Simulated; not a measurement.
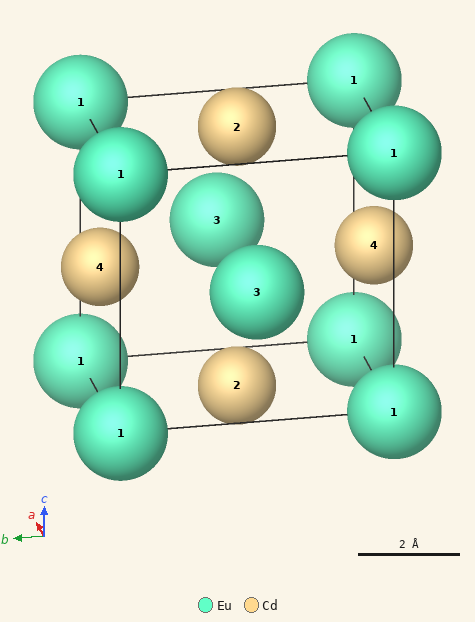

Fig. 1: The input geometry (spheres-only view of the reduced cell, seen at an oblique angle; atoms are numbered from 1 in the order of the input). An atom can appear more than once, as a periodic image.

**Single-point calculation of EuCd**

EuCd (P4mm, 4 atoms in the cell), computed with DFT PBE, scalar-relativistic, plane waves, PAW.

The structure was built on a prototype by a generator; it need not be a known phase. The run did not end well. It belongs to a series of runs on one base structure; here: atom 1 (Eu) moved 0.05 A along x. Figures and captions count atoms from 1; the log counts them from 0 in places.

The input
```yaml
crystal:
  lattice:
    - [3.9013582818, 0.0, 0.0]
    - [0.0, 3.942616297, 3.942616297]
    - [0.0, 0.0, 7.885232594]
  atoms:
    - { symbol: Eu, position: [0.0128160493, 0.0, 0.0], spin: 7.58 }
    - { symbol: Cd, position: [0.5, 0.5, 0.0] }
    - { symbol: Eu, position: [0.0, 0.0, 0.5], spin: -7.58 }
    - { symbol: Cd, position: [0.5, 0.5, 0.5] }
basis:
  ecutwfc: 420
  ecutrho_ratio: 4
kpoints:
  mp_grid: { grid: [10, 10, 5] }
hamiltonian:
  xc: pbe
scf:
  occupations: { method: gaussian, width: 0.05 }
  lower_state_search: "off"
output:
  forces: true
  stress: true
  eigenvalues: true
  populations: true
  write_density: true
  write_potential: true
  elf: true
  volumetric_format: npy
magnetization:
  spin_polarized: true
checkpoint:
  read: start.run
  write: ck
  compress: false
  write_wavefunctions: false
  write_every: 100000
```

Hardware: 2 threads of Arm Neoverse V2, 24 GiB of memory available, shared host.

Command:
```bash
dft run input.yaml --threads 2 --pin off --max-ram 2662MiB --backend cpu --events-out ev --progress --plain --runs-dir out
```

What the program printed
```
Warning: checkpoint.read: the run can stay near the saved state's solution: 1 site(s) moved relative to the saved geometry (max |Δs| = 1.282e-2 fractional); the SCF starts from the saved state under `checkpoint.density_extrapolation: transplant`, in force with no word given. A run without `checkpoint.read` takes nothing of the state. A lower free energy from it at the same positions (and U, V and field ramp, if any), with starting moments typed, shows a solution that this start missed, and an equal or higher one rules none out (checkpoint.read, Limitations, in the input reference)
Eu: projections on atomic orbitals take those of the free atom [Kr 4d10] 4f7 5s2 5p6 5d0 6s2, of charge +0.00 (hamiltonian.pseudopotentials.projection_atoms); the dataset's partial waves leave at most 1.0e-3 of an orbital's norm unspanned inside its sphere
Engine: dft, aarch64-unknown-linux-gnu
Pseudopotentials: kind: paw
Pseudopotential: Eu, paw, valence charge 17, recommended cutoff 420 eV (normal), Eu.paw
Pseudopotential: Cd, paw, valence charge 20, recommended cutoff 420 eV (normal), Cd.paw
Functional definition: PBE
  parameter kappa = 0.804
  parameter beta = 0.06672455060314922
  exchange = pbe_x(kappa = kappa, mu = beta*pi^2/3)
  correlation = pbe_c(beta = beta)
scf.n_extra_bands: the run solves 71 bands and not the automatic 54, as the state that it takes up was solved on those
Crystal: 4 atoms, lattice volume = 121.287 Å³
Basis set: ecut = 420 eV, 2385 PW (Γ), exchange–correlation on 54×80×108 points (8 copies of the dense FFT grid, shifted against one another)
Bands: 71, of which v1, the nominal top of the filled ones, is band 37 counted from 1 (36 counted from 0)
Symmetry: 8 space group operations
Space group: P4mm (ITA 99), of the structure as read, at distance tolerance 4.9e-5 Å
Magnetic group: BNS 99.163 (UNI 823), of the structure as read, at distance tolerance 4.9e-5 Å
k-points: 72 of 500 (time reversal used)
Non-local potential: Eu, projectors of the file, l = 0: 3, l = 1: 2, l = 2: 2, l = 3: 3
Non-local potential: Cd, projectors of the file, l = 0: 3, l = 1: 2, l = 2: 2, l = 3: 1
PAW form: soft (Blöchl's): semilocal exchange-correlation on the pseudo side does not see the compensation charge
PAW one-centre angular grid: Eu, 590 points (default); XC on 64 Gauss nodes
PAW one-centre angular grid: Cd, 590 points (default); XC on 64 Gauss nodes
Initial density: read from a saved state, or passed on in memory by an earlier SCF of this step, an earlier step, the calling program or the single point that the run made first, carried with its atoms to this geometry
Starting moments: Σ|m| = 15.16 μB on 2 of 4 sites; this step starts from the density that it was given
Initial wavefunctions: pseudopotential atomic-orbital guess
Functional: x = pbe(κ = 0.804, μ = 0.2195149727645171), c = pbe(β = 0.06672455060314922)
iter 1 solved again at ethr=3.01e-5 eV; its pass at ethr=3.10e-3 eV (dr2=2.23e-2 eV) is discarded
SCF iter   1: F=—  HF=-34043.125101 eV  |F-HF|=—  |Δ(HF+E_count)|=         —  Δρ=2.40e-2 (↑2.40e-2 ↓1.90e-2)  dr2=2.23e-2  dr2_m=5.13e-1  M=0.010 μB ∫|m|=14.450 μB  β_m=0.30  ethr=3.01e-5  ⟨swp⟩=8.5  Hψ=64813  notcnv=0  defer=47
preconditioner: auto → Kerker (q_TF=auto, 2.513 Å⁻¹)  [metal: Δε(μ)=0.004 eV  Ē_g=14.975 eV  σ=0.050 eV  W_gap=0.05  n_scr=30 (ndim 8)  ℏωp=24.8 eV  f_vac=0.000  D(μ)=4.08/eV (n_scr^D=30)]
spin=Collinear: Kerker preconditioning applied to the charge; magnetization (m = ρ↑ − ρ↓) channel mixes plain (no charge-response kernel on spin).
SCF iter   2: F=—  HF=-34043.264357 eV  |F-HF|=—  |Δ(HF+E_count)|=   1.39e-1  Δρ=1.70e-2 (↑1.70e-2 ↓1.39e-2)  dr2=9.10e-3  dr2_m=2.65e-1  M=-0.010 μB ∫|m|=14.446 μB  β_m=0.65  ethr=3.01e-5  ⟨swp⟩=2.1  Hψ=18190  notcnv=0  defer=747
SCF iter   3: F=—  HF=-34043.442813 eV  |F-HF|=—  |Δ(HF+E_count)|=   1.78e-1  Δρ=1.29e-2 (↑1.01e-2 ↓1.29e-2)  dr2=3.63e-1  dr2_m=7.51e-2  M=0.180 μB ∫|m|=14.413 μB  β_m=0.41  ethr=1.23e-5  ⟨swp⟩=3.1  Hψ=23168  notcnv=0  defer=745  recentre
SCF iter   4: F=—  HF=-34043.416817 eV  |F-HF|=—  |Δ(HF+E_count)|=   2.60e-2  Δρ=1.74e-3 (↑1.44e-3 ↓1.74e-3)  dr2=5.28e-3  dr2_m=1.47e-3  M=-0.004 μB ∫|m|=14.465 μB  β_m=0.40  ethr=1.23e-5  ⟨swp⟩=2.1  Hψ=16716  notcnv=0  defer=2365
SCF iter   5: F=—  HF=-34043.416446 eV  |F-HF|=—  |Δ(HF+E_count)|=   3.71e-4  Δρ=8.08e-4 (↑8.08e-4 ↓6.16e-4)  dr2=9.93e-4  dr2_m=3.15e-4  M=-0.005 μB ∫|m|=14.440 μB  β_m=0.48  ethr=7.14e-6  ⟨swp⟩=2.0  Hψ=10428  notcnv=0  defer=3031
SCF iter   6: F=—  HF=-34043.416455 eV  |F-HF|=—  |Δ(HF+E_count)|=   9.02e-6  Δρ=2.38e-4 (↑2.22e-4 ↓2.38e-4)  dr2=7.58e-5  dr2_m=3.79e-5  M=-0.002 μB ∫|m|=14.445 μB  β_m=0.73  ethr=1.34e-6  ⟨swp⟩=2.0  Hψ=9118  notcnv=0  defer=3031
SCF iter   7: F=—  HF=-34043.416354 eV  |F-HF|=—  |Δ(HF+E_count)|=   1.01e-4  Δρ=8.01e-5 (↑8.01e-5 ↓2.87e-5)  dr2=7.07e-6  dr2_m=2.45e-6  M=-0.001 μB ∫|m|=14.445 μB  β_m=0.87  ethr=1.02e-7  ⟨swp⟩=2.3  Hψ=9990  notcnv=0  defer=3031
SCF iter   8: F=—  HF=-34043.416354 eV  |F-HF|=—  |Δ(HF+E_count)|=   4.03e-7  Δρ=9.75e-6 (↑9.75e-6 ↓9.19e-6)  dr2=2.64e-7  dr2_m=4.67e-8  M=-0.000 μB ∫|m|=14.446 μB  β_m=0.92  ethr=9.56e-9  ⟨swp⟩=2.0  Hψ=9633  notcnv=0  defer=3031
SCF iter   9: F=—  HF=-34043.416354 eV  |F-HF|=—  |Δ(HF+E_count)|=   3.64e-8  Δρ=1.28e-5 (↑1.28e-5 ↓6.70e-6)  dr2=3.08e-7  dr2_m=5.71e-8  M=0.000 μB ∫|m|=14.446 μB  β_m=0.92  ethr=1.35e-10  ⟨swp⟩=17.9  Hψ=87424  notcnv=0
iter 10 met the thresholds in force, and the SCF goes on: an eigenvalue changes by 0.95 meV, over its tolerance of 0.50 meV (output.eigenvalues, Limitations)
SCF iter  10: F=-34043.416354 eV  HF=-34043.416354 eV  |F-HF|=3.03e-8  |Δ(HF+E_count)|=   1.27e-8  Δρ=4.70e-6 (↑4.70e-6 ↓2.21e-6)  dr2=3.36e-8  dr2_m=7.97e-9  M=0.000 μB ∫|m|=14.446 μB  β_m=0.84  ethr=1.35e-10  ⟨swp⟩=8.3  Hψ=50875  notcnv=0
```

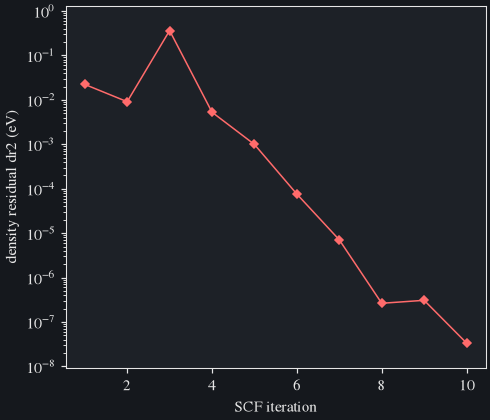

Fig. 2: Convergence of the self-consistent field: density residual dr2 against the SCF iteration. The run ended after 10 iterations.

What the run reported

```csv
quantity,value
outcome,stopped at the time limit
space group (tolerance 0.01 Å),P4mm (99)
wall time,1.9 min (CPU time 3.6 min)
peak memory,1.1 GiB
```

Diagnosis

The run was cut off by its time limit, so the output is incomplete.
